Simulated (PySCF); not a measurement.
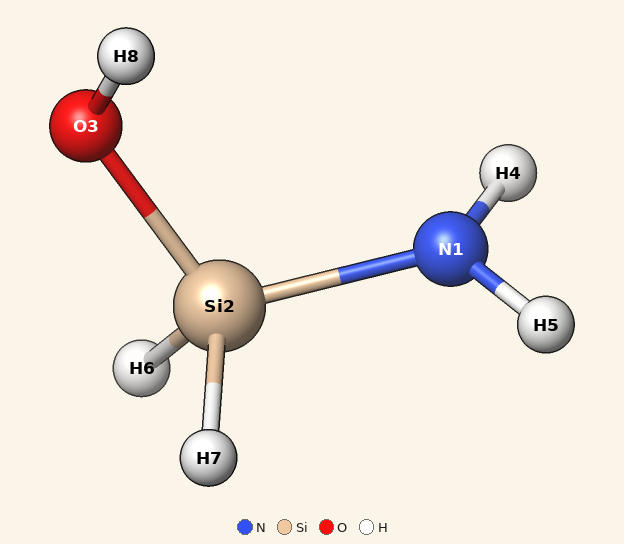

Computed geometry: PBE0-D3(BJ)/def2-SVP optimisation. No frequency run is at hand to confirm it as a minimum.

Give the bond lengths.

```json
{"bond": "N1–Si2", "length (Å)": "1.721", "order": "single"}
{"bond": "N1–H4", "length (Å)": "1.012", "order": "single"}
{"bond": "N1–H5", "length (Å)": "1.012", "order": "single"}
{"bond": "Si2–O3", "length (Å)": "1.666", "order": "single"}
{"bond": "Si2–H6", "length (Å)": "1.489", "order": "single"}
{"bond": "Si2–H7", "length (Å)": "1.496", "order": "single"}
{"bond": "O3–H8", "length (Å)": "0.962", "order": "single"}
```

Cost: the PBE0-D3(BJ)/def2-SVP geometry optimisation behind this (8 atoms in its input) took 13 s of wall time on one thread (processor not recorded).
